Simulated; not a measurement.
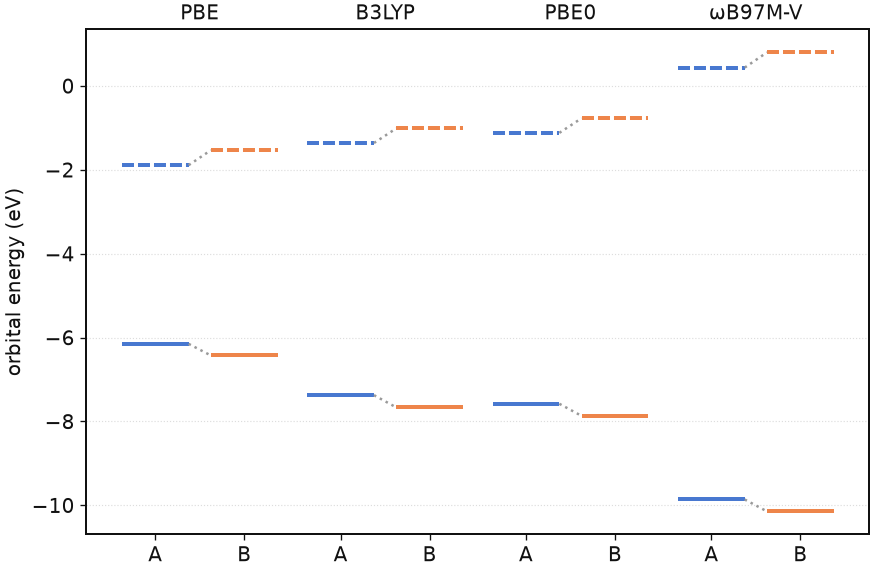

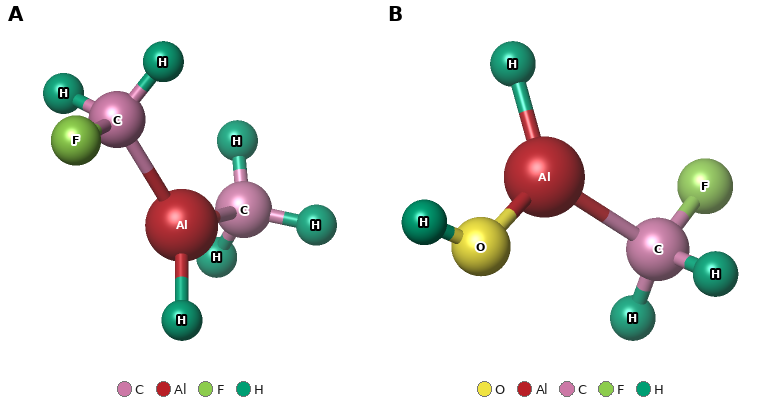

One change: A, C₂H₆AlF (SMILES [CH3][AlH][CH2]F), becomes B, CH₄AlFO (SMILES [OH][AlH][CH2]F). CH₃ on Al is replaced by OH. HOMO (solid) and LUMO (dashed) computed in def2-TZVPP at PBE0-D4/def2-TZVP geometries, both minima by their frequencies, gas phase. Empty levels above zero depend strongly on the basis.

> What does the change do to HOMO and LUMO?

PBE: the HOMO falls by 0.28 eV, the LUMO rises by 0.36 eV, and the separation goes from 4.26 to 4.89 eV. B3LYP: the HOMO falls by 0.29 eV, the LUMO rises by 0.35 eV, and the separation goes from 6.01 to 6.65 eV. PBE0: the HOMO falls by 0.29 eV, the LUMO rises by 0.35 eV, and the separation goes from 6.46 to 7.10 eV. ωB97M-V: the HOMO falls by 0.28 eV, the LUMO rises by 0.36 eV, and the separation goes from 10.30 to 10.95 eV.

> Do the functionals agree on the effect?

They agree on the direction for both levels; the HOMO shift lies between −0.29 and −0.28 eV and the LUMO shift between 0.35 and 0.36 eV, while the separations themselves differ by up to 6.1 eV between functionals.

Note: one conformer of each flexible molecule.
